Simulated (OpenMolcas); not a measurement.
# CHO+ (SMILES C#[O+]) at HF/ANO-S-VDZP (RICD fitting, fitting threshold 1e-05)

What is the vertical ionisation energy of CHO+ at HF/ANO-S-VDZP (RICD fitting, fitting threshold 1e-05)? 

The calculation is run with OpenMolcas 26.06.

## Step 1: The system as given

CHO+: 3 atoms, total charge +1, spin state singlet. As SMILES, `C#[O+]`. The coordinates come from a GFN2-xTB relaxation.

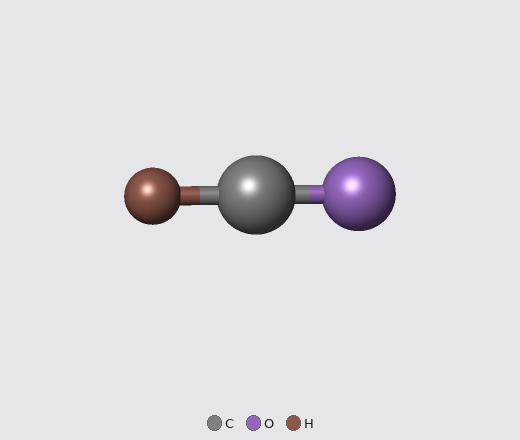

Viewed from a chosen angle; carbon grey, oxygen purple, hydrogen brown.

## Step 2: The energy at HF/ANO-S-VDZP (RICD fitting, fitting threshold 1e-05)

geom.xyz reads:

```xyz
3

C      0.000660     0.002380     0.000800
O      0.164200     1.060720     0.207090
H     -0.164860    -1.063100    -0.207890
```

job.inp reads:

```
* CHO Hartree-Fock

&GATEWAY
  COORD = geom.xyz
  BASIS = ANO-S-VDZP
  GROUP = NoSym
  RICD
  CDTHRESHOLD = 1e-05

&SEWARD

&SCF
  CHARGE = 1
  PRORBITALS = 0
```

Command:

```
$ export MOLCAS_MEM=1860
$ pymolcas job.inp > job.log
```

What it wrote (excerpt; [...] marks lines left out):

```text
--- Start Module: gateway ---
[...]
--- Stop Module: gateway /rc=_RC_ALL_IS_WELL_ ---
--- Start Module: seward ---
[...]
      Basis functions           33
--- Stop Module: seward /rc=_RC_ALL_IS_WELL_ ---
--- Start Module: scf ---
[...]
       Convergence after  13 Iterations
[...]
::    Total SCF energy                               -112.9853491879
[...]
      Total spin, S                                     0.0000000000
[...]
      Total electronic charge=   14.000000
      Total            charge=    1.000000
[...]
      Dipole Moment (debye):
      Origin of the operator (angstrom)=    0.0851    0.5490    0.1073
                   X= -6.4118E-01               Y= -4.1435E+00               Z= -8.0868E-01           Total=  4.2700E+00
      Center of Charge (angstrom)
[...]
--- Stop Module: scf /rc=_RC_ALL_IS_WELL_ ---
[...]
```

Run time: 2 s. Hardware: 1 thread of Arm Neoverse V2, shared host; peak memory 0.08 GiB.

## Step 3: Doublet [CHO]2+ at the same level

geom.xyz is that of step 2.

job.input reads:

```
&GATEWAY
 COORD=geom.xyz
 BASIS=ANO-S-VDZP
 GROUP=NoSym
 RICD
 CDTHRESHOLD=1e-05

&SEWARD

&SCF
 UHF
 CHARGE=2
 SPIN=2
 PRORBITALS=0
```

Command:

```
$ export MOLCAS_MEM=1860
$ pymolcas job.input > job.log
```

What it wrote (excerpt; [...] marks lines left out):

```text
--- Start Module: gateway ---
[...]
--- Stop Module: gateway /rc=_RC_ALL_IS_WELL_ ---
--- Start Module: seward ---
[...]
      Basis functions           33
--- Stop Module: seward /rc=_RC_ALL_IS_WELL_ ---
--- Start Module: scf ---
[...]
       Convergence after  20 Iterations
[...]
::    Total SCF energy                               -112.0618600861
[...]
      Total spin, S                                     0.5038164299
[...]
      Total electronic charge=   13.000000
      Total            charge=    2.000000
[...]
      Dipole Moment (debye):
      Origin of the operator (angstrom)=    0.0851    0.5490    0.1073
                   X= -7.0177E-01               Y= -4.5390E+00               Z= -8.8517E-01           Total=  4.6775E+00
      Center of Charge (angstrom)
[...]
--- Stop Module: scf /rc=_RC_ALL_IS_WELL_ ---
[...]
```

It took 2.5 s on 1 thread of Arm Neoverse V2, shared host; peak memory 0.08 GiB.

## Step 4: What came out

At HF/ANO-S-VDZP (RICD fitting, fitting threshold 1e-05):

| quantity | value |
| --- | --- |
| singlet CHO+: total energy | -112.98535 Eh |
| singlet CHO+: HOMO energy | -27.12 eV |
| singlet CHO+: LUMO energy | -5.46 eV |
| singlet CHO+: HOMO–LUMO gap | 21.65 eV |
| doublet [CHO]2+: total energy | -112.06186 Eh |
| doublet [CHO]2+: HOMO energy (highest over α and β) | -39.41 eV |
| doublet [CHO]2+: LUMO energy (lowest over α and β) | -23.79 eV |
| doublet [CHO]2+: ⟨S²⟩ | 0.758 |
| vertical ionisation energy (to the doublet dication) | 25.129 eV |

What this shows: The vertical ionisation energy comes to 25.13 eV (2425 kJ/mol). −ε(HOMO) before ionisation, 27.12 eV, is 1.99 eV above this ionisation energy.
